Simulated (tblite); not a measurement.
Geometry relaxation, with input and output: Si$_{3}$N$_{2}$H$_{10}$S

The run: geometry relaxation of Si$_{3}$N$_{2}$H$_{10}$S, SMILES N[SiH](N[SiH3])S[SiH3]. Method and program: GFN2-xTB geometry optimisation, gas phase (tblite 0.8.0).

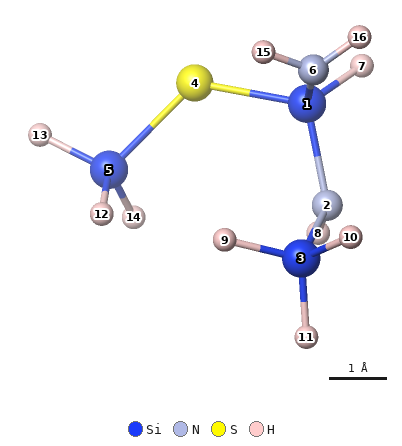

Fig. 1: The input geometry (ball-and-stick view, seen at a tilt; atoms are numbered from 1 in the order of the input). Bond lengths as drawn: H–N 1.02 Å, H–Si 1.39 to 1.45 Å, N–Si 1.81 to 1.84 Å and S–Si 2.14 to 2.19 Å.

**The input**
```
{"job": {"kind": "relax", "xc": "GFN2-xTB", "basis": "xTB"}, "charge": 0, "multiplicity": 1}
Si     0.067921     1.746502    -1.520147
N     -0.854537     0.475571    -0.586456
Si    -0.202330    -1.244694    -0.712333
S      1.623243     2.569554    -0.296324
Si     2.267687     1.776465     1.635459
N      0.815922     0.978442    -2.984592
H     -0.846286     2.766875    -1.921436
H     -1.211091     0.741826     0.328156
H      1.201051    -1.213400    -0.439974
H     -0.432298    -1.728813    -2.024591
H     -0.845728    -2.057913     0.246518
H      2.570681     0.376529     1.436447
H      3.414246     2.450492     2.053041
H      1.217689     1.895169     2.567777
H      1.839572     0.926766    -2.993447
H      0.393873     1.213494    -3.887639
```

The first line tells a small driver script what to run in tblite; the rest is the geometry in Å.

Run on 1 CPU thread, shared host.

Run as:
```bash
OMP_NUM_THREADS=1 python <driver script> task.json out
```

**What the program printed**
```
step      E/eV     max force
  0    -529.70913    2.885
  1    -530.08103    1.311
  2    -530.22420    0.580
  3    -530.24775    0.506
  4    -530.29772    0.594
  5    -530.32072    0.558
  6    -530.35526    0.425
  7    -530.37492    0.371
  8    -530.39349    0.360
  9    -530.40696    0.304
 10    -530.41776    0.249
 11    -530.42948    0.359
 12    -530.44254    0.351
 13    -530.45570    0.426
 14    -530.46619    0.317
 15    -530.47174    0.159
 16    -530.47562    0.145
 17    -530.48038    0.225
 18    -530.48574    0.269
 19    -530.49148    0.204
 20    -530.49696    0.196
 21    -530.50179    0.175
 22    -530.50643    0.210
 23    -530.51073    0.149
 24    -530.51404    0.161
 25    -530.51728    0.179
 26    -530.52119    0.198
 27    -530.52578    0.179
 28    -530.52993    0.163
 29    -530.53287    0.127
 30    -530.53532    0.148
 31    -530.53835    0.173
 32    -530.54121    0.122
 33    -530.54327    0.116
 34    -530.54508    0.096
 35    -530.54728    0.146
 36    -530.54981    0.167
 37    -530.55301    0.158
 38    -530.55661    0.197
 39    -530.56090    0.220
 40    -530.56601    0.294
 41    -530.57267    0.320
 42    -530.57506    0.358
 43    -530.58107    0.165
 44    -530.58430    0.182
 45    -530.58763    0.138
 46    -530.58888    0.075
 47    -530.58997    0.102
 48    -530.59154    0.122
 49    -530.59353    0.155
 50    -530.59520    0.117
 51    -530.59561    0.130
 52    -530.59605    0.046
 53    -530.59617    0.038
 54    -530.59659    0.051
 55    -530.59727    0.094
 56    -530.59808    0.082
 57    -530.59874    0.069
 58    -530.59920    0.070
 59    -530.59966    0.065
 60    -530.60038    0.101
 61    -530.60131    0.100
 62    -530.60204    0.062
 63    -530.60234    0.035
 64    -530.60247    0.033
 65    -530.60261    0.046
 66    -530.60287    0.047
 67    -530.60320    0.037
 68    -530.60338    0.033
 69    -530.60347    0.021
 70    -530.60354    0.025
 71    -530.60364    0.027
 72    -530.60378    0.037
 73    -530.60392    0.036
 74    -530.60402    0.019
 75    -530.60408    0.013
 76    -530.60411    0.012
 77    -530.60414    0.013
 78    -530.60418    0.019
 79    -530.60425    0.028
 80    -530.60434    0.029
 81    -530.60441    0.019
 82    -530.60444    0.012
 83    -530.60446    0.011
 84    -530.60447    0.010
 85    -530.60449    0.009
 86    -530.60450    0.008
 87    -530.60451    0.006
```

**Trajectory as extended XYZ (Å, eV, eV/Å), 7 of the 30 frames kept, from step=0 to step=87**
```
16
Properties=species:S:1:pos:R:3:forces:R:3 step=0 energy=-529.70913
Si    0.0679    1.7465   -1.5201   -0.2290  -2.8510  -0.3750
N    -0.8545    0.4756   -0.5865    1.6080  -0.6420  -1.0210
Si   -0.2023   -1.2447   -0.7123   -0.5960   2.6110   0.1270
S     1.6232    2.5696   -0.2963    0.7200   0.4820   0.4540
Si    2.2677    1.7765    1.6355   -0.8470  -0.8980  -1.5710
N     0.8159    0.9784   -2.9846   -0.5830   0.8550   1.4020
H    -0.8463    2.7669   -1.9214   -0.2640   0.4440  -0.0090
H    -1.2111    0.7418    0.3282    0.2020  -0.0520  -0.4390
H     1.2011   -1.2134   -0.4400    0.7920  -0.0650   0.1690
H    -0.4323   -1.7288   -2.0246   -0.2330  -0.1850  -0.8660
H    -0.8457   -2.0579    0.2465   -0.6410  -0.4920   0.8430
H     2.5707    0.3765    1.4364    0.0550  -0.3050  -0.0720
H     3.4142    2.4505    2.0530    1.1670   0.9130   0.2230
H     1.2177    1.8952    2.5678   -0.9190   0.1800   0.7190
H     1.8396    0.9268   -2.9934   -0.8070   0.1520  -0.2460
H     0.3939    1.2135   -3.8876    0.5760  -0.1460   0.6620
16
Properties=species:S:1:pos:R:3:forces:R:3 step=15 energy=-530.47174
Si    0.1376    1.7271   -1.4536   -0.0090  -0.1000   0.0980
N    -0.5955    0.4378   -0.5780    0.0240  -0.0510   0.0510
Si   -0.1442   -1.2283   -0.6997   -0.0380  -0.0690   0.0310
S     1.7300    2.6929   -0.3496    0.0760  -0.0320   0.0870
Si    2.1719    1.7217    1.5105   -0.0230   0.0440  -0.0970
N     0.8297    1.0108   -2.8536   -0.0190   0.0730  -0.0130
H    -0.8599    2.7562   -1.6959    0.0020   0.0430  -0.0290
H    -1.2356    0.6689    0.1613    0.0300   0.1230  -0.0190
H     1.2828   -1.4085   -0.4204    0.0230  -0.0350  -0.0110
H    -0.4692   -1.6985   -2.0432    0.0100  -0.0390  -0.0230
H    -0.9560   -1.8859    0.3224   -0.0240  -0.0590   0.0430
H     2.4930    0.3024    1.3492   -0.0560   0.1370  -0.0580
H     3.3345    2.5176    1.8780   -0.0150  -0.0790   0.0900
H     1.0760    1.8793    2.4698    0.0270  -0.0060  -0.1310
H     1.8310    0.9753   -2.9589   -0.0220   0.0980   0.0300
H     0.3935    1.2040   -3.7379    0.0140  -0.0470  -0.0480
16
Properties=species:S:1:pos:R:3:forces:R:3 step=30 energy=-530.53532
Si    0.1875    1.7357   -1.4050    0.1100  -0.0740   0.0670
N    -0.4637    0.4197   -0.4954   -0.0290  -0.0340  -0.0150
Si   -0.1570   -1.2827   -0.6345    0.0130   0.0060  -0.0570
S     1.8459    2.7549   -0.4330   -0.0720  -0.0080  -0.0560
Si    2.1362    1.7474    1.4167   -0.0210  -0.0350  -0.0410
N     0.8836    1.0786   -2.8262    0.0390  -0.0030  -0.0330
H    -0.8456    2.7454   -1.5757   -0.0370   0.0340  -0.0030
H    -1.1883    0.6642    0.1553   -0.0080   0.0880   0.0760
H     1.2556   -1.5725   -0.3955    0.0560   0.0110   0.0440
H    -0.5118   -1.7443   -1.9755   -0.0440  -0.0120  -0.0480
H    -1.0074   -1.9169    0.3762    0.0090   0.0470   0.0150
H     2.4049    0.3440    1.1439    0.0060  -0.0460   0.0480
H     3.2834    2.4282    1.9873    0.0420   0.0320   0.0230
H     0.9445    1.9154    2.2366   -0.0500  -0.0210   0.0440
H     1.8665    1.2317   -2.9780    0.0420   0.0710  -0.0440
H     0.3851    1.1241   -3.6967   -0.0560  -0.0550  -0.0190
16
Properties=species:S:1:pos:R:3:forces:R:3 step=42 energy=-530.57506
Si    0.2507    1.7196   -1.4217   -0.1020  -0.0320   0.0300
N    -0.4455    0.4240   -0.5252   -0.0830  -0.0450   0.1470
Si   -0.1713   -1.2821   -0.6204    0.0010  -0.1150  -0.0160
S     1.8792    2.7402   -0.4548    0.1740   0.0820   0.0940
Si    2.0941    1.7218    1.4009   -0.0170  -0.0160  -0.0410
N     0.9740    1.1214   -2.8494    0.1350   0.0570  -0.2740
H    -0.8131    2.7015   -1.5271   -0.1270   0.2020  -0.0650
H    -1.0207    0.7214    0.2492    0.0870  -0.0130  -0.1200
H     1.2347   -1.6078   -0.3739    0.0260  -0.0200  -0.0150
H    -0.5656   -1.7501   -1.9541    0.0060   0.0350   0.0580
H    -1.0154   -1.8617    0.4325    0.0210   0.0430  -0.0630
H     2.3624    0.3155    1.1647    0.0490  -0.1160  -0.0170
H     3.2175    2.3896    2.0269    0.0280   0.0660   0.0420
H     0.8514    1.8581    2.1458   -0.0610   0.0450   0.0900
H     1.8133    1.5943   -3.1716   -0.3130  -0.1690   0.0390
H     0.3740    0.8671   -3.6212    0.1770  -0.0050   0.1100
16
Properties=species:S:1:pos:R:3:forces:R:3 step=57 energy=-530.59874
Si    0.2411    1.7471   -1.4331    0.0010  -0.0260   0.0040
N    -0.4411    0.4372   -0.5412    0.0290  -0.0160  -0.0270
Si   -0.1578   -1.2705   -0.6404    0.0400   0.0090  -0.0060
S     1.8943    2.7308   -0.4323   -0.0320  -0.0500   0.0110
Si    2.0888    1.7046    1.4260   -0.0050  -0.0050   0.0070
N     0.9557    1.1182   -2.8552    0.0580   0.0120  -0.0270
H    -0.7977    2.7666   -1.5672   -0.0050   0.0130   0.0170
H    -0.9776    0.7301    0.2567   -0.0270   0.0270   0.0290
H     1.2465   -1.6213   -0.4019   -0.0190   0.0190  -0.0250
H    -0.5669   -1.7262   -1.9706    0.0000   0.0130   0.0070
H    -1.0002   -1.8346    0.4160   -0.0190  -0.0130  -0.0070
H     2.3897    0.2947    1.2132   -0.0090   0.0140  -0.0180
H     3.1895    2.4022    2.0660    0.0250   0.0280   0.0090
H     0.8534    1.8470    2.1936   -0.0070   0.0000  -0.0250
H     1.7170    1.6436   -3.2559   -0.0340  -0.0410  -0.0150
H     0.3851    0.7034   -3.5732    0.0040   0.0160   0.0670
16
Properties=species:S:1:pos:R:3:forces:R:3 step=72 energy=-530.60378
Si    0.2645    1.7556   -1.4194   -0.0070  -0.0080   0.0060
N    -0.4299    0.4491   -0.5327    0.0050   0.0010  -0.0010
Si   -0.1514   -1.2564   -0.6624   -0.0100   0.0090  -0.0070
S     1.9150    2.7353   -0.4186   -0.0090  -0.0040  -0.0240
Si    2.0904    1.7127    1.4421    0.0050  -0.0110   0.0040
N     0.9626    1.0907   -2.8343   -0.0330  -0.0150   0.0050
H    -0.7689    2.7828   -1.5500    0.0070   0.0020   0.0000
H    -0.9866    0.7391    0.2532    0.0070  -0.0020  -0.0030
H     1.2548   -1.6055   -0.4508    0.0080   0.0060   0.0010
H    -0.5714   -1.6916   -1.9964   -0.0050   0.0050  -0.0130
H    -0.9977   -1.8429    0.3781    0.0000  -0.0050   0.0090
H     2.4001    0.3071    1.2149    0.0040   0.0080   0.0110
H     3.1751    2.4217    2.1000   -0.0030   0.0000   0.0000
H     0.8369    1.8423    2.1815    0.0000   0.0000  -0.0030
H     1.6590    1.6290   -3.3220    0.0210   0.0160   0.0060
H     0.3672    0.6036   -3.4829    0.0110  -0.0030   0.0110
16
Properties=species:S:1:pos:R:3:forces:R:3 step=87 energy=-530.60451
Si    0.2573    1.7538   -1.4151    0.0030   0.0030  -0.0020
N    -0.4403    0.4505   -0.5277    0.0030  -0.0010  -0.0040
Si   -0.1551   -1.2522   -0.6723   -0.0010  -0.0030   0.0000
S     1.9203    2.7237   -0.4270    0.0010   0.0030  -0.0020
Si    2.0953    1.7158    1.4421   -0.0010  -0.0010   0.0010
N     0.9571    1.0824   -2.8251    0.0010   0.0000   0.0030
H    -0.7677    2.7886   -1.5473    0.0000  -0.0030   0.0010
H    -0.9930    0.7366    0.2621    0.0010   0.0020   0.0010
H     1.2553   -1.5901   -0.4695    0.0020  -0.0030  -0.0020
H    -0.5783   -1.6746   -2.0098   -0.0050   0.0000  -0.0020
H    -0.9911   -1.8540    0.3681   -0.0020  -0.0010   0.0020
H     2.4146    0.3100    1.2321    0.0030   0.0000   0.0020
H     3.1740    2.4355    2.0983   -0.0060   0.0020   0.0000
H     0.8368    1.8440    2.1730    0.0020   0.0020   0.0010
H     1.6638    1.6145   -3.3057    0.0010   0.0000   0.0010
H     0.3708    0.5882   -3.4757   -0.0030   0.0010  -0.0010
```

**Key numbers**

- outcome: converged
- total energy: −530.6045 eV
- wall time: 5.9 s
- peak memory: 0.18 GiB

Hardware used: one thread of Intel Xeon Platinum 8488C. The machine was shared with other jobs.
